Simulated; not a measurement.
# Single-point calculation, with input and output: Ga$_{2}$PN

Ga$_{2}$PN (4 atoms in the cell), set up with DFT, b3pw, plane waves, PAW.

The structure was built on a prototype by a generator; it need not be a known phase. The geometry comes from this level: r2SCAN.

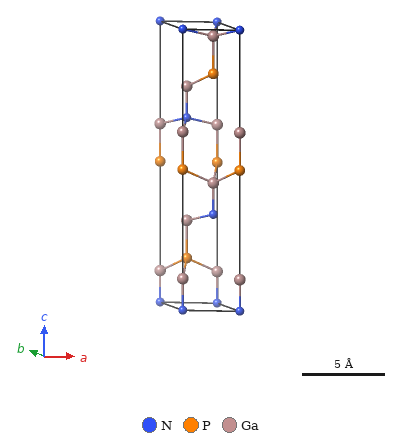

Figure 1. The input geometry (ball-and-stick view of the cell 3 times as large as that of the calculation, set on its symmetry axes, seen slightly off an axis).

Input file:
```yaml
crystal:
  lattice:
    - [1.7612221345, 1.0168420734, 5.8167776007]
    - [-1.7612221345, 1.0168420734, 5.8167776007]
    - [0.0, -2.0336841469, 5.8167776007]
  atoms:
    - { symbol: "N", position: [0.0007122857, 0.0007122857, 0.0007122857] }
    - { symbol: P, position: [0.5012177282, 0.5012177282, 0.5012177282] }
    - { symbol: Ga, position: [0.6353887919, 0.6353887919, 0.6353887919] }
    - { symbol: Ga, position: [0.1126811942, 0.1126811942, 0.1126811942] }
kpoints:
  mp_grid: { grid: [6, 6, 6] }
hamiltonian:
  xc: b3pw
scf:
  occupations: { method: fermi_dirac, width: 0.02 }
  n_extra_bands: 5
output:
  forces: true
  stress: true
  eigenvalues: true
```

Machine: 4 CPU threads, shared host.

Run as:
```bash
dft run input.yaml --threads 4 --pin off --max-ram 3686MiB --backend cpu --events-out ev --progress --plain --runs-dir out
```

The program's output:
```
Error: YAML parse error: error: line 14 column 7: hamiltonian.xc: unknown variant `b3pw`, expected one of `lda`, `lda-pw`, `pw92`, `pbe`, `pbesol`, `rpbe`, `revpbe`, `blyp`, `pbe0`, `revpbe0`, `b3lyp`, `b3lyp5`, `hse06`, `wpbeh`, `hiss`, `lc_wpbe`, `cam_b3lyp`, `hf`, `r2scan`, `r2scanh`, `r2scan0`, `r2scan50`
  --> <input>:14:7
   |
12 |   mp_grid: { grid: [6, 6, 6] }
13 | hamiltonian:
14 |   xc: b3pw
   |       ^ hamiltonian.xc: unknown variant `b3pw`, expected one of `lda`, `lda-pw`, `pw92`, `pbe`, `pbesol`, `rpbe`, `revpbe`, `blyp`, `pbe0`, `revpbe0`, `b3lyp`, `b3lyp5`, `hse06`, `wpbeh`, `hiss`, `lc_wpbe`, `cam_b3lyp`, `hf`, `r2scan`, `r2scanh`, `r2scan0`, `r2scan50`
15 | scf:
16 |   occupations: { method: fermi_dirac, width: 0.02 }
   |
```

Outcome:

- outcome: refused by the program
- space group (tolerance 0.01 Å): R3m (160)

What went wrong:

Some settings of this run were drawn to be unusual or wrong. The program refused the input: “YAML parse error: error: line 14 column 7: hamiltonian.xc: unknown variant `b3pw`, expected one of `lda`, `lda-pw`, `pw92`, `pbe`, `pbesol`, `rpbe`, `revpbe`, `blyp`, `pbe0`, `revpbe0`, `b3lyp`, `b3lyp5`, `hse06`, `wpbeh`, `hiss`, `lc_wpbe`, `cam_b3lyp`, `hf`, `r2scan`, `r2scanh`, `r2scan0`, `r2scan50` --> …”

Cost: the run behind this (4 atoms in its input) lasted 0.02 s of wall time on 4 threads (processor not recorded). The program was a development build.
